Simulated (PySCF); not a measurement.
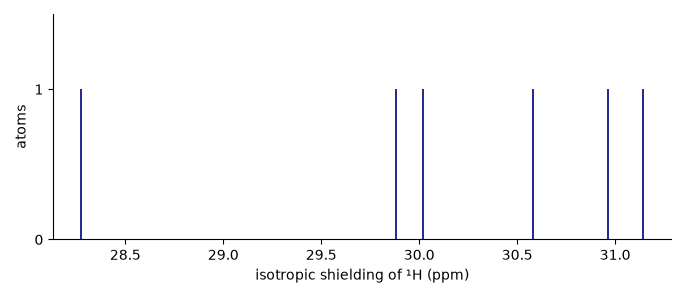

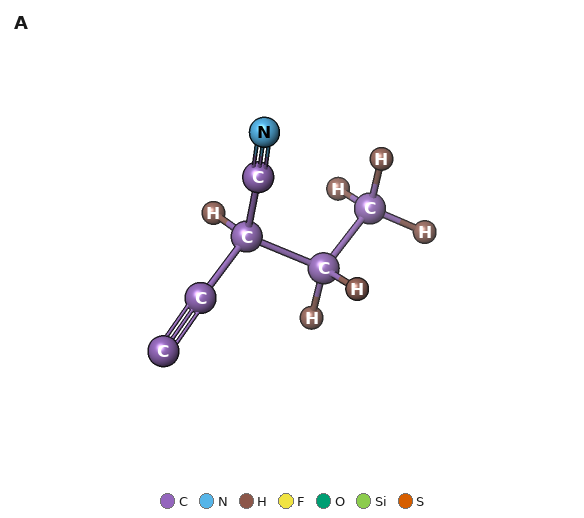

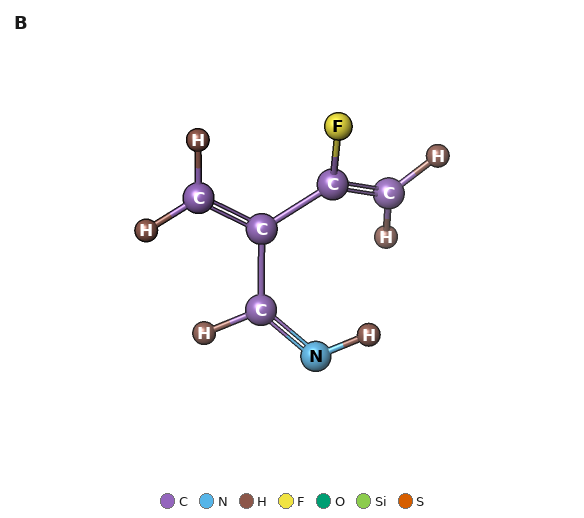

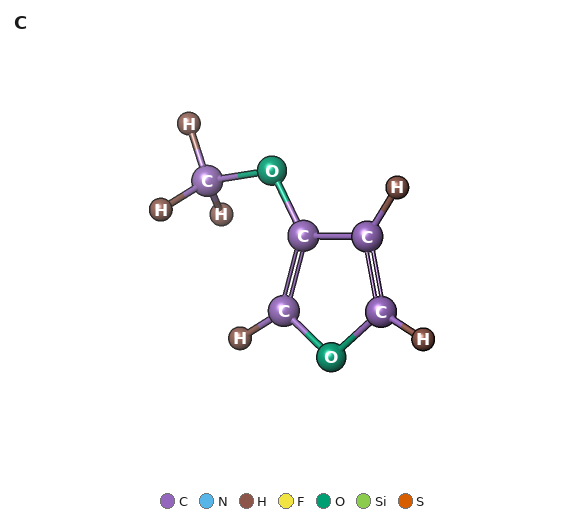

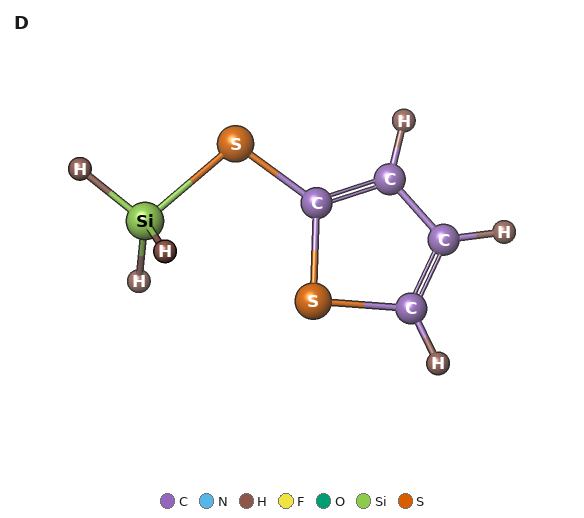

The sticks are computed shieldings of one of the molecules, for one fixed geometry (GFN2-xTB) with near-equal lines merged to their mean. Low shielding means a high chemical shift. Method: GIAO PBE0/pcSseg-1 NMR shielding, non-relativistic, gas phase (PySCF 2.14.0).

Which molecule gives this pattern?

Answer. A, `[C-]#C[C@@H](C#N)CC`. Its 6 H atoms give lines at 28.28, 29.88, 30.02, 30.58, 30.96, 31.14 ppm.

The geometry is semi-empirical. Around Si such bond lengths and angles can be off by a tenth of an ångström or more and by several degrees, and values that hang on the shape move with them.

Cost: 4 timed runs behind this (PBE0/pcSseg-1 NMR shielding; inputs of 13 atoms) needed 14 to 22 s of wall time each, on one thread of Arm Neoverse V1 (where recorded). Some hosts were shared with other jobs, which can slow a run.
